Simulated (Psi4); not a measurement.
PHF3: single-point calculation (part 1 of 2)

- system: PHF3, multiplicity 2
- method: MP3/def2-SVPD, UHF (Psi4 1.11)

The geometry comes from this level: GFN2-xTB.

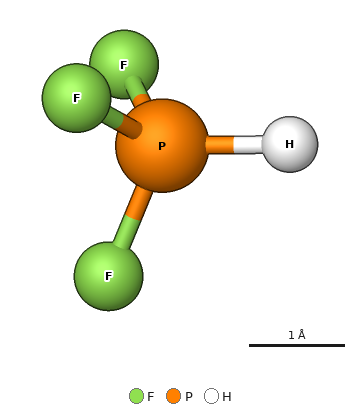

Figure 1. The input geometry (ball-and-stick view, seen at a tilt).

### Summary

- outcome: converged
- total energy: −639.929939 hartree
- SCF energy: −639.221385 hartree
- MP2 energy: −639.928991 hartree
- correlation energy: −0.708554 hartree
- basis functions: 101
- ⟨S²⟩: 0.762
- hardware: 1 thread of AMD EPYC (Zen 5), 16 GiB of memory available, shared host
- wall time: 17 s
- peak memory: 0.84 GiB

### Input file (calc.in)
```
memory 1.6 GB

molecule molecule1 {
  0 2
  F     -0.656630    -0.057650     1.326690
  P      0.069480     0.083300    -0.005190
  F      0.694150    -1.289710    -0.222090
  F     -1.059590     0.131070    -1.027050
  H      0.952580     1.133000    -0.072370
  units angstrom
  symmetry c1
}

set {
  basis def2-SVPD
  reference uhf
  puream true
  e_convergence 1e-09
  d_convergence 1e-08
  scf_type pk
  num_frozen_docc 8
  maxiter 200
  mp_type conv
}

e, wfn = energy('mp3', return_wfn=True)
```

Launch command:
```bash
psi4 -n 1 calc.in calc.out
```

### The program's output
```
Psi4 1.11 release

   => Loading Basis Set <=

    Name: DEF2-SVPD
    Role: ORBITAL
    Keyword: BASIS

         ---------------------------------------------------------
                                   SCF
                              UHF Reference
                        1 Threads,   1525 MiB Core
         ---------------------------------------------------------

  ==> Geometry <==

    Molecular point group: c1
    Full point group: C1

    Geometry (in Angstrom), charge = 0, multiplicity = 2:

       Center              X                  Y                   Z               Mass
    ------------   -----------------  -----------------  -----------------  -----------------
         F           -0.473373155456     0.160222393762     1.312757872845    18.998403162730
         P            0.252736844544     0.301172393762    -0.019122127155    30.973761998420
         F            0.877406844544    -1.071837606238    -0.236022127155    18.998403162730
         F           -0.876333155456     0.348942393762    -1.040982127155    18.998403162730
         H            1.135836844544     1.350872393762    -0.086302127155     1.007825032230

  Running in c1 symmetry.

  Rotational constants: A =      0.25589  B =      0.25571  C =      0.15457 [cm^-1]
  Rotational constants: A =   7671.37416  B =   7665.87030  C =   4633.92281 [MHz]
  Nuclear repulsion =  205.959217613234301

  Charge       = 0
  Multiplicity = 2
  Electrons    = 43
  Nalpha       = 22
  Nbeta        = 21

  ==> Algorithm <==

  SCF Algorithm Type is PK.
  DIIS enabled.
  MOM disabled.
  Fractional occupation disabled.
  Guess Type is SAD.
  Energy threshold   = 1.00e-09
  Density threshold  = 1.00e-08
  Integral threshold = 1.00e-12

  ==> Primary Basis <==

  Basis Set: DEF2-SVPD
    Blend: DEF2-SVPD
    Number of shells: 41
    Number of basis functions: 101
    Number of Cartesian functions: 109
    Spherical Harmonics?: true
    Max angular momentum: 2

  ==> Integral Setup <==

  Using in-core PK algorithm.
   Calculation information:
      Number of atoms:                   5
      Number of AO shells:              41
      Number of primitives:             71
      Number of atomic orbitals:       109
      Number of basis functions:       101

      Integral cutoff                 1.00e-12
      Number of threads:                 1

  Performing in-core PK
  Using 26537952 doubles for integral storage.
  We computed 363006 shell quartets total.
  Whereas there are 371091 unique shell quartets.

  ==> DiskJK: Disk-Based J/K Matrices <==

    J tasked:                  Yes
    K tasked:                  Yes
    wK tasked:                  No
    Memory [MiB]:             1144
    Schwarz Cutoff:          1E-12

  Minimum eigenvalue in the overlap matrix is 8.4400289918E-04.
  Reciprocal condition number of the overlap matrix is 1.1442930083E-04.
    Using symmetric orthogonalization.

  ==> Pre-Iterations <==

  SCF Guess: Superposition of Atomic Densities via on-the-fly atomic UHF (no occupation information).

   -------------------------
    Irrep   Nso     Nmo
   -------------------------
     A        101     101
   -------------------------
    Total     101     101
   -------------------------

  ==> Iterations <==

                        Total Energy        Delta E     RMS |[F,P]|

   @UHF iter SAD:  -639.27190213627318   -6.39272e+02   0.00000e+00
   @UHF iter   1:  -639.13062398404668    1.41278e-01   4.61299e-03 ADIIS/DIIS
   @UHF iter   2:  -639.19873616654354   -6.81122e-02   2.53638e-03 ADIIS/DIIS
   @UHF iter   3:  -639.22010795944357   -2.13718e-02   3.73700e-04 ADIIS/DIIS
   @UHF iter   4:  -639.22116373886342   -1.05578e-03   1.11280e-04 ADIIS/DIIS
   @UHF iter   5:  -639.22133250791137   -1.68769e-04   4.79119e-05 DIIS
   @UHF iter   6:  -639.22138290049111   -5.03926e-05   1.69301e-05 DIIS
   @UHF iter   7:  -639.22139032506743   -7.42458e-06   7.86091e-06 DIIS
   @UHF iter   8:  -639.22139223822649   -1.91316e-06   4.91806e-06 DIIS
   @UHF iter   9:  -639.22139318831580   -9.50089e-07   3.19593e-06 DIIS
   @UHF iter  10:  -639.22139398188438   -7.93569e-07   2.47349e-06 DIIS
   @UHF iter  11:  -639.22139476801090   -7.86127e-07   1.79431e-06 DIIS
   @UHF iter  12:  -639.22139536393138   -5.95920e-07   1.26299e-06 DIIS
   @UHF iter  13:  -639.22139556595562   -2.02024e-07   1.12715e-06 DIIS
   @UHF iter  14:  -639.22139566763383   -1.01678e-07   1.10391e-06 DIIS
   @UHF iter  15:  -639.22139574161315   -7.39793e-08   1.10527e-06 DIIS
   @UHF iter  16:  -639.22139573292895    8.68420e-09   1.10502e-06 DIIS
   @UHF iter  17:  -639.22139553645502    1.96474e-07   1.09708e-06 DIIS
   @UHF iter  18:  -639.22139478794372    7.48511e-07   1.06686e-06 DIIS
   @UHF iter  19:  -639.22139192953000    2.85841e-06   9.87828e-07 DIIS
   @UHF iter  20:  -639.22139075276141    1.17677e-06   9.72295e-07 DIIS
   @UHF iter  21:  -639.22139067665421    7.61072e-08   8.84162e-07 DIIS
   @UHF iter  22:  -639.22138535608303    5.32057e-06   4.12722e-06 DIIS
   @UHF iter  23:  -639.22138533781504    1.82680e-08   4.09293e-06 DIIS
   @UHF iter  24:  -639.22138531408200    2.37330e-08   3.94855e-06 DIIS
   @UHF iter  25:  -639.22138508304226    2.31040e-07   4.10109e-06 DIIS
   @UHF iter  26:  -639.22138504954012    3.35021e-08   3.83533e-06 DIIS
   @UHF iter  27:  -639.22138508234218   -3.28021e-08   3.58027e-06 DIIS
   @UHF iter  28:  -639.22138517460303   -9.22608e-08   2.96644e-06 DIIS
   @UHF iter  29:  -639.22138521039517   -3.57921e-08   1.68161e-06 DIIS
   @UHF iter  30:  -639.22138514873870    6.16565e-08   4.33413e-07 DIIS
   @UHF iter  31:  -639.22138489744782    2.51291e-07   7.41572e-07 DIIS
   @UHF iter  32:  -639.22138489558859    1.85923e-09   5.85126e-08 DIIS
   @UHF iter  33:  -639.22138489207555    3.51304e-09   2.14094e-08 DIIS
   @UHF iter  34:  -639.22138489204804    2.75122e-11   7.27180e-09 DIIS
  Energy and wave function converged.

  ==> Post-Iterations <==

   @Spin Contamination Metric:   1.175282516E-02
   @S^2 Expected:                7.500000000E-01
   @S^2 Observed:                7.617528252E-01
   @S   Expected:                5.000000000E-01
   @S   Observed:                5.000000000E-01

    Orbital Energies [Eh]
    ---------------------

    Alpha Occupied:

       1A    -80.164609     2A    -26.369072     3A    -26.366706
       4A    -26.366640     5A     -7.701698     6A     -5.609975
       7A     -5.605900     8A     -5.602525     9A     -1.714356
      10A     -1.658707    11A     -1.654799    12A     -0.963808
      13A     -0.843028    14A     -0.829975    15A     -0.825079
      16A     -0.763880    17A     -0.761275    18A     -0.720508
      19A     -0.716651    20A     -0.705372    21A     -0.654316
      22A     -0.184400

    Alpha Virtual:

      23A      0.095309    24A      0.108790    25A      0.125565
      26A      0.169234    27A      0.176758    28A      0.198046
      29A      0.219747    30A      0.219875    31A      0.252241
      32A      0.256981    33A      0.265386    34A      0.321542
      35A      0.324794    36A      0.352003    37A      0.357684
      38A      0.367078    39A      0.403487    40A      0.417452
      41A      0.425119    42A      0.474921    43A      0.481036
      44A      0.497462    45A      0.524754    46A      0.528203
      47A      0.659561    48A      0.717974    49A      0.723299
      50A      0.723480    51A      0.772526    52A      0.779391
      53A      0.780049    54A      0.821774    55A      0.851549
      56A      0.851870    57A      0.893756    58A      0.894185
      59A      0.904721    60A      0.906612    61A      1.028717
      62A      1.032220    63A      1.072599    64A      1.163999
      65A      1.170822    66A      1.203938    67A      1.206432
      68A      1.206913    69A      1.267612    70A      1.272577
      71A      1.355986    72A      1.750771    73A      1.754479
      74A      1.805193    75A      1.891029    76A      1.895825
      77A      1.982476    78A      2.069726    79A      2.071515
      80A      2.107946    81A      2.142256    82A      2.144670
      83A      2.401919    84A      2.403529    85A      2.527107
      86A      2.633515    87A      3.641624    88A      3.647679
      89A      3.647704    90A      3.668846    91A      3.669229
      92A      3.679678    93A      3.685802    94A      3.685863
      95A      3.686558    96A      3.732383    97A      3.776822
      98A      3.777777    99A      3.891530   100A      4.125807
     101A      4.126552

    Beta Occupied:

       1A    -80.160881     2A    -26.366925     3A    -26.361354
       4A    -26.361293     5A     -7.696918     6A     -5.603725
       7A     -5.599307     8A     -5.594876     9A     -1.702512
      10A     -1.647202    11A     -1.643520    12A     -0.942712
      13A     -0.825879    14A     -0.818077    15A     -0.808204
      16A     -0.748694    17A     -0.748417    18A     -0.713899
      19A     -0.709572    20A     -0.693915    21A     -0.633504

    Beta Virtual:

      22A      0.101938    23A      0.124625    24A      0.137885
      25A      0.145635    26A      0.181410    27A      0.197325
      28A      0.210606    29A      0.222328    30A      0.222872
      31A      0.264362    32A      0.271560    33A      0.285573
      34A      0.325306    35A      0.327316    36A      0.368989
      37A      0.384535    38A      0.387274    39A      0.428846
      40A      0.434617    41A      0.445493    42A      0.483372
      43A      0.488334    44A      0.500660    45A      0.531704
      46A      0.539442    47A      0.672724    48A      0.720307
      49A      0.730337    50A      0.736052    51A      0.776492
      52A      0.782163    53A      0.787355    54A      0.828073
      55A      0.852697    56A      0.854537    57A      0.897596
      58A      0.899847    59A      0.907786    60A      0.913682
      61A      1.033356    62A      1.038253    63A      1.081386
      64A      1.177256    65A      1.188251    66A      1.206082
      67A      1.211638    68A      1.224927    69A      1.295645
      70A      1.303811    71A      1.360839    72A      1.753561
      73A      1.762422    74A      1.812842    75A      1.897548
      76A      1.900635    77A      1.987046    78A      2.067387
      79A      2.078749    80A      2.113018    81A      2.144992
      82A      2.150460    83A      2.406318    84A      2.413662
      85A      2.529230    86A      2.636111    87A      3.646758
      88A      3.649662    89A      3.653775    90A      3.672955
      91A      3.673055    92A      3.683706    93A      3.689241
      94A      3.690975    95A      3.691013    96A      3.736748
      97A      3.783341    98A      3.783491    99A      3.896675
     100A      4.130546   101A      4.134217

    Final Occupation by Irrep:
              A
    DOCC [    21 ]
    SOCC [     1 ]
    NA   [    22 ]
    NB   [    21 ]

  @UHF Final Energy:  -639.22138489204804

   => Energetics <=

    Nuclear Repulsion Energy =            205.9592176132343013
    One-Electron Energy =               -1297.1965447707896146
    Two-Electron Energy =                 452.0159422655071353
    Total Energy =                       -639.2213848920480359
```
